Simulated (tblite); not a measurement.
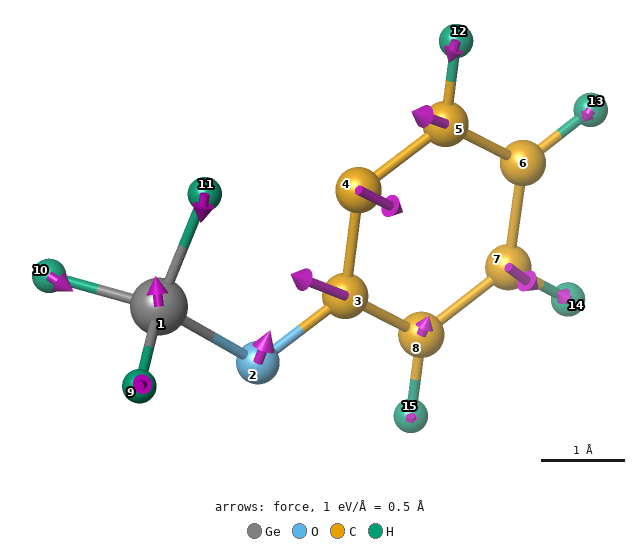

Starting geometry of C6H7GeO (multiplicity 2) with the computed forces as purple arrows. The picture is a ball-and-stick view, seen at a tilt.

Level of theory: GFN2-xTB geometry optimisation, gas phase (tblite 0.8.0). 

Question: What follows when this structure is relaxed?

Answer: It isn't relaxed: the largest force vector, on C3, is 1.95 eV/Å. The final displacements have little in common with the starting forces (cosine between the two patterns 0.16). H10 moves most after the best rigid fit: 1.15 Å. By element the largest moves are H 1.15 Å, C 0.26 Å, O 0.20 Å, Ge 0.17 Å. Among the contacts that change: Ge1–C4 2.999 → 2.817 Å, Ge1–H11 1.571 → 1.497 Å, Ge1–H10 1.563 → 1.497 Å, Ge1–H9 1.540 → 1.493 Å. Among the angles between lasting bonds that change: O2–Ge1–H9 111.5° → 100.5°, H10–Ge1–H11 104.6° → 112.7°, Ge1–O2–C3 117.7° → 113.0°. Among other motions, torsion angles change about Ge1–O2 by about 50°. The energy falls by 0.385 eV in 103 geometry steps.

Cost: the GFN2-xTB geometry optimisation behind this (15 atoms in its input) took 0.54 s on one thread of Arm Neoverse V2, with a peak memory of 0.18 GiB. The host was shared with other jobs, which can slow a run.
